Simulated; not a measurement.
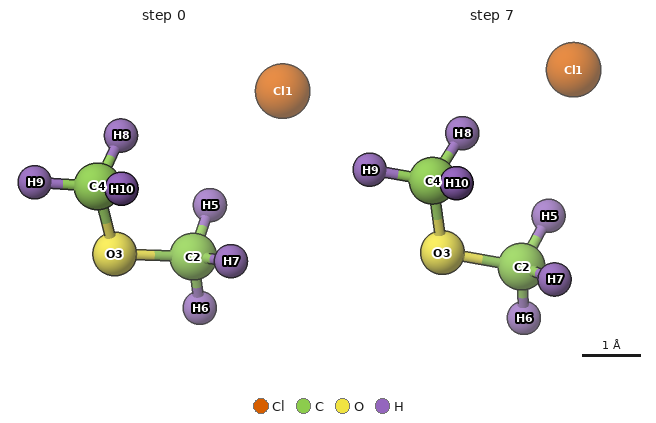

The structure of C2H6ClO (charge −1) (coarse preliminary run) before (left) and after (right) a relaxation, at one scale.

Style: ball-and-stick. Shown at a tilt.

All numbers below come from an electronic-structure code, RKS PBE-D4/def2-SVPD.

Input file:
```yaml
crystal:
  periodic: [false, false, false]
  atoms:
    - {symbol: Cl, position_ang: [1.472100, 0.783400, -2.844600]}
    - {symbol: C, position_ang: [-0.228000, -0.995200, -0.417200]}
    - {symbol: O, position_ang: [-0.913100, -0.302000, 0.610500]}
    - {symbol: C, position_ang: [-0.180100, 0.799600, 1.075000]}
    - {symbol: H, position_ang: [0.051300, -0.328500, -1.239100]}
    - {symbol: H, position_ang: [-0.906700, -1.768000, -0.774100]}
    - {symbol: H, position_ang: [0.685200, -1.461700, -0.028800]}
    - {symbol: H, position_ang: [0.207500, 1.393700, 0.240800]}
    - {symbol: H, position_ang: [-0.858000, 1.403400, 1.682100]}
    - {symbol: H, position_ang: [0.669900, 0.475100, 1.695400]}
basis:
  gaussian: {orbitals: def2-SVPD}
total_charge: -1
hamiltonian: {xc: pbe, dispersion: d4}
relax: {f_tol: 0.03, max_steps: 250}
```

Command:
```bash
dft run in.yaml --threads 4 --pin off --events-out ev --progress --plain --max-ram 9574MiB
```

What changed between the two?

Answer. The atom that moves furthest after the best rigid fit is Cl1 (0.78 Å). Largest moves by element: Cl 0.78 Å, H 0.34 Å, C 0.19 Å, O 0.06 Å. Near-neighbour distances that change, for instance: C2–H7 1.097 → 1.119 Å, C2–H5 1.095 → 1.115 Å, O3–C4 1.402 → 1.422 Å, C2–H6 1.089 → 1.108 Å. After 7 geometry steps the energy has fallen by 9.57 kJ/mol. Largest force component: 0.54 eV/Å at the start, 0.0098 eV/Å at the end.

Limits of the set-up: the start holds two separate molecules, 2.4 Å apart at their closest, whose relative position is a soft coordinate.

Timing: the run behind this (10 atoms in its input) took 12 s of wall time on 4 threads of Arm Neoverse V1. The host was shared, and the program was a development build.
